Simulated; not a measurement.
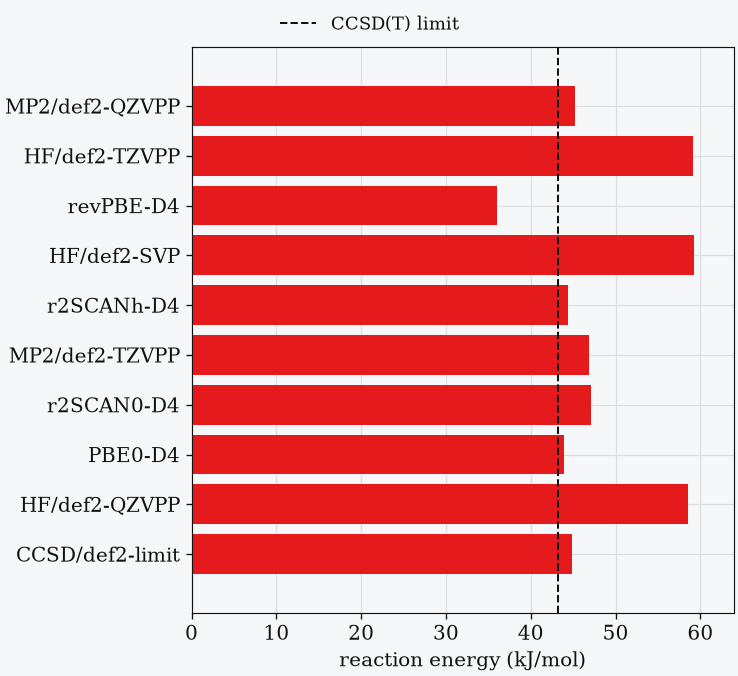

Electronic reaction energy of CH₅InSe (C[Se][InH2]) + CH₆GeO (C[O][GeH3]) → CH₆GeSe (C[Se][GeH3]) + CH₅InO (C[O][InH2]) (SMILES in brackets) at several levels (functionals in def2-TZVPP unless a basis is named), isolated molecules at PBE0-D4 triple-zeta geometries, minima by their frequencies, no zero-point or thermal terms. The line is frozen-core CCSD(T) at the basis limit (MP2 extrapolated from triple and quadruple zeta, plus CCSD(T) less MP2 in a smaller set). The distance of MP2/def2-QZVPP, HF/def2-SVP and MP2/def2-TZVPP to the limit includes basis error. Core potentials past Kr.

Which level comes closest to the line (CCSD(T) limit), and which misses most?

Closest PBE0-D4 (43.9 kJ/mol), against 43.2 kJ/mol; farthest HF/def2-SVP (59.2 kJ/mol).

Give the values.

```csv
level,kJ/mol,less CCSD(T) limit
MP2/def2-QZVPP,45.2,2.0
HF/def2-TZVPP,59.1,15.9
revPBE-D4,36.0,−7.2
HF/def2-SVP,59.2,16.0
r2SCANh-D4,44.3,1.2
MP2/def2-TZVPP,46.8,3.7
r2SCAN0-D4,47.1,3.9
PBE0-D4,43.9,0.8
HF/def2-QZVPP,58.6,15.4
CCSD/def2-limit,44.8,1.6
CCSD(T) limit,43.2,0.0
```

Caveats: no scalar relativity up to krypton; outer-core shells are correlated without core-valence functions, which makes the correlated values less sure; spin-orbit coupling is left out, and with In it can shift these values.
